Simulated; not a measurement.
**Geometry relaxation, with input and output: Cl**

- system: Cl (Pmmm, 2 atoms in the cell)
- method: DFT, r2SCAN, PAW with the program's default frozen-core files, scalar-relativistic, no spin polarisation

The structure was built on a prototype by a generator; it need not be a known phase. It belongs to a series of runs on one base structure; here: relaxed, PAW files.

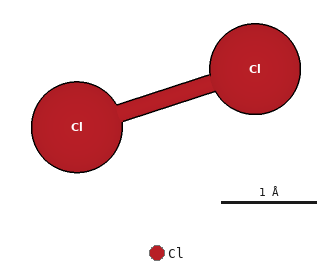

Figure 1. The starting structure (ball-and-stick view of the molecule without its box, seen at an oblique angle). Bond lengths as drawn: Cl–Cl 2.00 Å.

Key numbers:

```csv
quantity,value
outcome,converged
space group (tolerance 0.01 Å),Pmmm (47)
electrons treated,14
free energy,−2167.0344 eV
Fermi energy,−5.387 eV
pressure,0.00 GPa
final volume,910.80 Å³
largest force (length of the vector) at the end,under 0.001 eV/Å
final cell,"a = 9.000 Å, b = 9.200 Å, c = 11.000 Å, α = 90.00°, β = 90.00°, γ = 90.00°"
hardware,"4 threads of Arm Neoverse V2, 24 GiB of memory available, shared host"
wall time,16 s (CPU time 63 s)
peak memory,2.2 GiB
```

Remarks:

The program warns: the SCF threshold is looser than advised for the printed stress.

Input file:
```yaml
crystal:
  lattice:
    - [9.0, 0.0, 0.0]
    - [0.0, 9.2, 0.0]
    - [0.0, 0.0, 11.0]
  atoms:
    - { symbol: Cl, position: [0.5, 0.5, 0.40909091] }
    - { symbol: Cl, position: [0.5, 0.5, 0.59090909] }
kpoints:
  mp_grid: { grid: [1, 1, 1] }
scf:
  occupations: { method: fermi_dirac, width: 0.01 }
hamiltonian:
  xc: r2scan
  pseudopotentials: { kind: paw }
output:
  forces: true
  stress: true
relax:
  f_tol: 0.003
  max_steps: 80
```

Launch command:
```bash
dft run input.yaml --threads 4 --pin off --max-ram 10240MiB --backend cpu --events-out ev --progress --plain --runs-dir out
```

Log:
```
Warning: output.stress: scf.convergence.dr2_threshold = 9e-9 eV (the default of a walk held to its f_tol) is looser than the 2e-10 eV advised for a printed stress (1e-10 eV for each atom of the cell: 2). What an SCF threshold leaves in a stress goes as its square root, and in the free energy as the threshold itself, and one threshold admits the most on a small cell: of the crystals measured, under no hybrid functional and no lock of the moments, on runs that ended without the residual-converged pass, on stresses that held no estimate of that error, the worst erred by over 100 MPa in a component at 1e-7 eV an atom and by under 5 at 1e-10. Every solve of this run answers to scf.convergence.dr2_threshold, and the tensor of one is reported: a single SCF on the reported geometry and on this run's grids (its basis.xc_grid and basis.ecutrho_ratio typed), with scf.convergence.dr2_threshold at 2e-10 eV or tighter, prints it and tightens no other solve. Else set scf.convergence.dr2_threshold to 2e-10 eV or tighter. The threshold is an SCF's pass mark: one that does not reach it within its budget of iterations ends unconverged, or closes short of it on a stop that the run arms, and scf.convergence.dr2_threshold's page says what that costs each kind of run
Engine: dft, aarch64-unknown-linux-gnu
Pseudopotentials: kind: paw
Pseudopotential: Cl, paw, valence charge 7, recommended cutoff 500 eV (meta_gga), Cl.paw
Functional definition: r2SCAN
  parameter k0 = 0.174
  parameter k1 = 0.065
  parameter a1 = 4.9479
  exchange = r2scan_x(k0 = k0, k1 = k1, a1 = a1)
  correlation = r2scan_c
Crystal: 2 atoms, lattice volume = 910.800 Å³
Basis set: ecut = 500 eV, 23105 PW (Γ), exchange–correlation on 288×288×324 points (64 copies of the dense FFT grid, shifted against one another)
Bands: 11, of which v1, the nominal top of the filled ones, is band 7 counted from 1 (6 counted from 0)
Symmetry: 8 space group operations
Space group: Pmmm (ITA 47), of the structure as read, at distance tolerance 9.7e-5 Å
k-points: 1
Non-local potential: Cl, projectors of the file, l = 0: 2, l = 1: 2, l = 2: 2
PAW form: soft (Blöchl's): semilocal exchange-correlation on the pseudo side does not see the compensation charge
PAW frozen core: Cl, regenerated for the run's functional (the file was generated under x = pbe(κ = 0.804, μ = 0.2195149727645171), c = pbe(β = 0.06672455060314922))
PAW one-centre angular grid: Cl, 302 points (default); XC on 160 Gauss nodes
Initial density: superposition of atomic densities (neutral atoms: chi_scale 0, normalization atom), corrected by the library's trained network
Initial wavefunctions: pseudopotential atomic-orbital guess
Functional: x = r2scan, c = r2scan; τ floored in thin density (d = 2e-4 eV/Å³)
SCF iter   1: F=—  HF=-2167.026420 eV  |F-HF|=—  |Δ(HF+E_count)|=         —  Δρ=1.26e-3  dr2=7.88e-3  dr2_τ=3.84e-2  ethr=1.77e-3  ⟨swp⟩=7.0  Hψ=77  notcnv=0
preconditioner: auto → Resta (q_TF=auto, 1.360 Å⁻¹)  ε∞=1.2  [insulator: Δε(μ)=3.403 eV  Ē_g=9.028 eV  σ=0.010 eV  W_gap=1.00  n_scr=36 (ndim 8)  ℏωp=3.9 eV  f_vac=0.870  D(μ)=0.00/eV (n_scr^D=0)  ε∞_Penn≈1.2  vacuum switching on, ρ_ref=5.9e-3 e/Å³]
SCF iter   2: F=—  HF=-2167.032441 eV  |F-HF|=—  |Δ(HF+E_count)|=   6.02e-3  Δρ=5.87e-4  dr2=1.43e-3  dr2_τ=5.96e-5  ethr=5.63e-5  ⟨swp⟩=4.0  Hψ=36  notcnv=0
SCF iter   3: F=—  HF=-2167.033345 eV  |F-HF|=—  |Δ(HF+E_count)|=   9.04e-4  Δρ=1.02e-4  dr2=7.56e-5  dr2_τ=6.88e-6  ethr=1.02e-5  ⟨swp⟩=5.0  Hψ=25  notcnv=0
SCF iter   4: F=—  HF=-2167.033522 eV  |F-HF|=—  |Δ(HF+E_count)|=   1.78e-4  Δρ=2.46e-5  dr2=6.39e-6  dr2_τ=7.13e-7  ethr=5.40e-7  ⟨swp⟩=4.0  Hψ=25  notcnv=0
iter 5 did not close the SCF: its close was put off for the readings that it lacked (scf_convergence_deferred on its scf_iter line)
SCF iter   5: F=-2167.033534 eV  HF=-2167.033533 eV  |F-HF|=2.44e-7  |Δ(HF+E_count)|=   1.13e-5  Δρ=5.88e-6  dr2=1.99e-7  dr2_τ=2.75e-8  ethr=4.57e-8  ⟨swp⟩=2.0  Hψ=21  notcnv=0
SCF iter   6: F=-2167.033534 eV  HF=-2167.033534 eV  |F-HF|=3.97e-8  |Δ(HF+E_count)|=   2.82e-7  Δρ=1.10e-6  dr2=9.83e-9  dr2_τ=1.05e-9  ethr=1.42e-9  ⟨swp⟩=3.0  Hψ=44  notcnv=0
SCF 1 converged in 6 iterations: F = -2167.033534 eV  dr2 = 9.83e-9
  greatest PAW one-centre occupation: 0.932 electrons in one spin orbital (limit 2), on the Cl atom at site 1 (counted from 0), in its partial waves of l = 0
relax step   1: F+E_penalty+E_count = -2167.03353375 eV  Δ(F+E_penalty+E_count) = +0.000e0 eV  max|allowed force component| = 1.870e-1 eV/Å  Δτ_max = 0.0000 Å  (6 SCF iters, dr2 threshold 2.25e-7 eV, accepted)
Initial density: handed on by an earlier stage of this run
Initial wavefunctions: those handed on with the density
iter 1 solved again at ethr=7.59e-7 eV; its pass at ethr=3.10e-3 eV (dr2=1.06e-4 eV) is discarded
SCF iter   1: F=—  HF=-2167.033727 eV  |F-HF|=—  |Δ(HF+E_count)|=         —  Δρ=1.80e-4  dr2=1.38e-4  dr2_τ=5.85e-4  ethr=7.59e-7  ⟨swp⟩=3.0  Hψ=55  notcnv=0
automatic band count: iteration 1 solves 10 bands in place of 11: the levels show a gap, and the empty bands left out lie too high to hold charge; the band table lists the bands solved (type scf.n_extra_bands for more)
preconditioner: auto → Resta (q_TF=auto, 1.360 Å⁻¹)  ε∞=1.2  [insulator: Δε(μ)=3.455 eV  Ē_g=8.501 eV  σ=0.010 eV  W_gap=1.00  n_scr=36 (ndim 8)  ℏωp=3.9 eV  f_vac=0.875  D(μ)=0.00/eV (n_scr^D=0)  ε∞_Penn≈1.2  vacuum switching on, ρ_ref=5.2e-3 e/Å³]
SCF iter   2: F=—  HF=-2167.034429 eV  |F-HF|=—  |Δ(HF+E_count)|=   7.01e-4  Δρ=7.70e-5  dr2=1.93e-5  dr2_τ=8.99e-7  ethr=7.59e-7  ⟨swp⟩=2.0  Hψ=20  notcnv=0
SCF iter   3: F=-2167.034436 eV  HF=-2167.034436 eV  |F-HF|=7.14e-7  |Δ(HF+E_count)|=   7.12e-6  Δρ=2.23e-5  dr2=1.58e-6  dr2_τ=1.42e-7  ethr=1.56e-8  ⟨swp⟩=3.0  Hψ=44  notcnv=0
SCF 2 converged in 3 iterations: F = -2167.034436 eV  dr2 = 1.58e-6
relax step   2: F+E_penalty+E_count = -2167.03443644 eV  Δ(F+E_penalty+E_count) = -9.027e-4 eV  max|allowed force component| = 9.274e-3 eV/Å  Δτ_max = 0.0046 Å  (3 SCF iters, dr2 threshold 2.19e-6 eV, accepted)
iter 1 solved again at ethr=1.13e-8 eV; its pass at ethr=3.10e-3 eV (dr2=1.58e-6 eV) is discarded
SCF iter   1: F=—  HF=-2167.034436 eV  |F-HF|=—  |Δ(HF+E_count)|=         —  Δρ=2.23e-5  dr2=1.58e-6  dr2_τ=1.42e-7  ethr=1.13e-8  ⟨swp⟩=1.0  Hψ=44  notcnv=0
automatic band count: iteration 1 solves 10 bands in place of 11: the levels show a gap, and the empty bands left out lie too high to hold charge; the band table lists the bands solved (type scf.n_extra_bands for more)
preconditioner: auto → Resta (q_TF=auto, 1.360 Å⁻¹)  ε∞=1.2  [insulator: Δε(μ)=3.454 eV  Ē_g=8.498 eV  σ=0.010 eV  W_gap=1.00  n_scr=36 (ndim 8)  ℏωp=3.9 eV  f_vac=0.875  D(μ)=0.00/eV (n_scr^D=0)  ε∞_Penn≈1.2  vacuum switching on, ρ_ref=5.2e-3 e/Å³]
SCF iter   2: F=—  HF=-2167.034436 eV  |F-HF|=—  |Δ(HF+E_count)|=   5.60e-7  Δρ=1.08e-5  dr2=3.85e-7  dr2_τ=1.06e-8  ethr=1.13e-8  ⟨swp⟩=1.0  Hψ=10  notcnv=0
SCF iter   3: F=—  HF=-2167.034437 eV  |F-HF|=—  |Δ(HF+E_count)|=   2.94e-7  Δρ=1.91e-6  dr2=2.85e-8  dr2_τ=2.53e-9  ethr=2.75e-9  ⟨swp⟩=3.0  Hψ=18  notcnv=0
SCF iter   4: F=-2167.034437 eV  HF=-2167.034437 eV  |F-HF|=7.56e-10  |Δ(HF+E_count)|=   1.57e-9  Δρ=2.83e-7  dr2=3.17e-10  dr2_τ=1.56e-11  ethr=6.43e-11  ⟨swp⟩=5.0  Hψ=38  notcnv=0
SCF 3 converged in 4 iterations: F = -2167.034437 eV  dr2 = 3.17e-10
relax step   3: F+E_penalty+E_count = -2167.03443658 eV  Δ(F+E_penalty+E_count) = -1.417e-7 eV  max|allowed force component| = 9.040e-3 eV/Å  Δτ_max = 0.0000 Å  (4 SCF iters, accepted)
SCF iter   1: F=—  HF=-2167.034437 eV  |F-HF|=—  |Δ(HF+E_count)|=         —  Δρ=8.96e-6  dr2=3.46e-7  dr2_τ=1.46e-6  ethr=2.46e-8  ⟨swp⟩=2.0  Hψ=33  notcnv=0
automatic band count: iteration 1 solves 10 bands in place of 11: the levels show a gap, and the empty bands left out lie too high to hold charge; the band table lists the bands solved (type scf.n_extra_bands for more)
preconditioner: auto → Resta (q_TF=auto, 1.360 Å⁻¹)  ε∞=1.2  [insulator: Δε(μ)=3.457 eV  Ē_g=8.500 eV  σ=0.010 eV  W_gap=1.00  n_scr=36 (ndim 8)  ℏωp=3.9 eV  f_vac=0.875  D(μ)=0.00/eV (n_scr^D=0)  ε∞_Penn≈1.2  vacuum switching on, ρ_ref=5.2e-3 e/Å³]
SCF iter   2: F=—  HF=-2167.034439 eV  |F-HF|=—  |Δ(HF+E_count)|=   1.82e-6  Δρ=3.88e-6  dr2=4.86e-8  dr2_τ=2.30e-9  ethr=2.47e-9  ⟨swp⟩=2.0  Hψ=25  notcnv=0
SCF iter   3: F=-2167.034439 eV  HF=-2167.034439 eV  |F-HF|=5.77e-9  |Δ(HF+E_count)|=   2.13e-8  Δρ=1.04e-6  dr2=3.55e-9  dr2_τ=2.83e-10  ethr=6.43e-11  ⟨swp⟩=5.0  Hψ=38  notcnv=0
SCF 4 converged in 3 iterations: F = -2167.034439 eV  dr2 = 3.55e-9
relax step   4: F+E_penalty+E_count = -2167.03443864 eV  Δ(F+E_penalty+E_count) = -2.060e-6 eV  max|allowed force component| = 2.629e-5 eV/Å  Δτ_max = 0.0002 Å  (3 SCF iters, accepted)
iter 1 solved again at ethr=2.51e-11 eV; its pass at ethr=3.10e-3 eV (dr2=3.52e-9 eV) is discarded
SCF iter   1: F=—  HF=-2167.034439 eV  |F-HF|=—  |Δ(HF+E_count)|=         —  Δρ=1.04e-6  dr2=3.55e-9  dr2_τ=2.83e-10  ethr=2.51e-11  ⟨swp⟩=2.0  Hψ=61  notcnv=0
preconditioner: auto → Resta (q_TF=auto, 1.360 Å⁻¹)  ε∞=1.2  [insulator: Δε(μ)=3.457 eV  Ē_g=9.061 eV  σ=0.010 eV  W_gap=1.00  n_scr=36 (ndim 8)  ℏωp=3.9 eV  f_vac=0.875  D(μ)=0.00/eV (n_scr^D=0)  ε∞_Penn≈1.2  vacuum switching on, ρ_ref=6.0e-3 e/Å³]
SCF iter   2: F=-2167.034439 eV  HF=-2167.034439 eV  |F-HF|=6.98e-10  |Δ(HF+E_count)|=   5.29e-9  Δρ=5.25e-7  dr2=9.41e-10  dr2_τ=2.74e-11  ethr=2.51e-11  ⟨swp⟩=4.0  Hψ=34  notcnv=0
SCF 5 converged in 2 iterations: F = -2167.034439 eV  dr2 = 9.41e-10
```

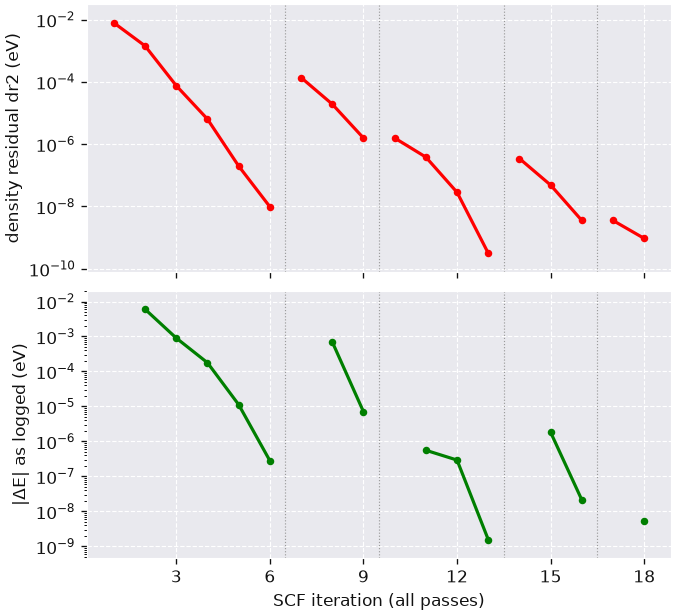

Figure 2. Convergence of the self-consistent field: density residual dr2 and size of the energy change against the SCF iteration. Dotted lines part the SCF passes that the log prints in full.

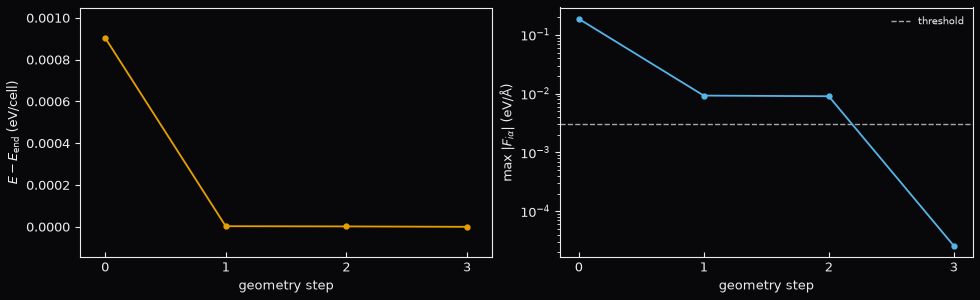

Figure 3. Progress of the relaxation, step by step (the first geometry is step 0 here and step 1 in the log). The energy falls by 0.09 kJ/mol in 3 geometry steps. The largest force component goes from 0.19 to under 0.0001 eV/Å. The largest moves after the best rigid fit, 0.005 Å, are those of Cl1 and Cl2. Distances before and after: Cl1–Cl2 2.000 → 1.990 Å. (Atoms are counted from 1 in the order of the input.)

```
SCF converged after 2 iterations
Free energy (F): -2167.034439 eV
Harris-Foulkes:  -2167.034439 eV  (|F-HF|=6.98e-10)
Internal energy: -2167.034439 eV  (E = F + TS)
E sigma→0 (E₀):  -2167.034439 eV
Fermi energy:    -5.386764 eV
--- Per-component energies (eV) ---
  E_band       = -179.502211
  E_kinetic    = 318.622045
  E_local      = -1595.159313  (includes V_loc(G=0)·N_el)
  E_nonlocal   = 56.950872
  E_hartree    = 640.885670
  E_xc         = -205.437857
  E_vxc        = -267.056840  (∫ρ·V_xc dr)
  E_paw        = -1332.489383  (= ΣΔE_a)
  E_vpaw       = 9.865037  (= ΣTr[D̂ρ^β])
  E_aug_tail   = 0.000074  (compensation charges beyond the density's cutoff)
  E_vtau       = 15.504453  (kinetic-family band-sum trace: ∫τ·v_τ [+ j·A + Jᵃ·Aᵃ] dr)
  E_ewald      = -50.133735
  E_core_change = -0.272814  (= ΣΔE_core)
  E_smearing   = -0.000000  (= −TS)
  E_closure    = 0.000000  (closes the sum)
  Σ components = -2167.034439   (vs F -2167.034439, Δ=0.00e0)
--- Forces (eV/Å), atoms counted from 1 ---
  atom   1  Cl     0.00000000     0.00000000    -0.00003069
  atom   2  Cl     0.00000000     0.00000000     0.00003069
  max |Σ_I F_I| component: 0.00e0 eV/Å
--- Stress (GPa, compression-positive) ---
        0.000708       0.000000       0.000000
        0.000000       0.000536       0.000000
        0.000000       0.000000       0.000304
  P = ⅓ Tr σ = 0.0005 GPa (0.005 kbar)
--- Relaxed structure (4 steps of the walk, 4 accepted, 0 SCFs on fresh bases) ---
  F+E_penalty+E_count = -2167.03443864 eV   max|allowed force component| = 2.629e-5 eV/Å
  atoms:
    - { symbol: Cl, position: [0.5, 0.5, 0.409527652546902] }
    - { symbol: Cl, position: [0.5, 0.5, 0.5904723474530981] }
```

Trajectory as extended XYZ (Å, eV, eV/Å), 4 frames, from step=1 to step=4:
```
2
Lattice="9.0000 0.0000 0.0000 0.0000 9.2000 0.0000 0.0000 0.0000 11.0000" Properties=species:S:1:pos:R:3:forces:R:3 step=1 energy=-2167.03353
Cl    4.5000    4.6000    4.5000    0.0000   0.0000   0.1870
Cl    4.5000    4.6000    6.5000    0.0000   0.0000  -0.1870
2
Lattice="9.0000 0.0000 0.0000 0.0000 9.2000 0.0000 0.0000 0.0000 11.0000" Properties=species:S:1:pos:R:3:forces:R:3 step=2 energy=-2167.03444
Cl    4.5000    4.6000    4.5046    0.0000   0.0000   0.0093
Cl    4.5000    4.6000    6.4954    0.0000   0.0000  -0.0093
2
Lattice="9.0000 0.0000 0.0000 0.0000 9.2000 0.0000 0.0000 0.0000 11.0000" Properties=species:S:1:pos:R:3:forces:R:3 step=3 energy=-2167.03444
Cl    4.5000    4.6000    4.5046    0.0000   0.0000   0.0090
Cl    4.5000    4.6000    6.4954    0.0000   0.0000  -0.0090
2
Lattice="9.0000 0.0000 0.0000 0.0000 9.2000 0.0000 0.0000 0.0000 11.0000" Properties=species:S:1:pos:R:3:forces:R:3 step=4 energy=-2167.03444
Cl    4.5000    4.6000    4.5048    0.0000   0.0000   0.0000
Cl    4.5000    4.6000    6.4952    0.0000   0.0000   0.0000
```
